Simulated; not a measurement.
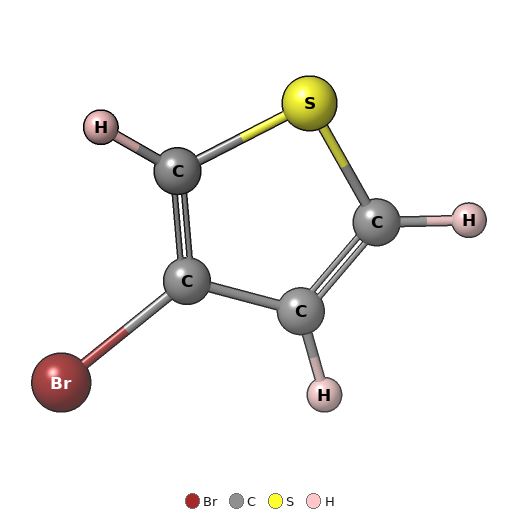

Orthographic view. Depth is shown by fading: the farther an atom, the more it takes the colour of the background. The computed structure is the end point of a PBE-D4/def2-SVP optimisation. No frequency run is at hand to confirm it as a minimum.

Give the standard InChI.

InChI=1S/C4H3BrS/c5-4-1-2-6-3-4/h1-3H

Time and hardware: the calculation behind this (9 atoms in its input) took 9.5 s on 4 threads of Arm Neoverse V1. The host was shared, and the program was a development build.
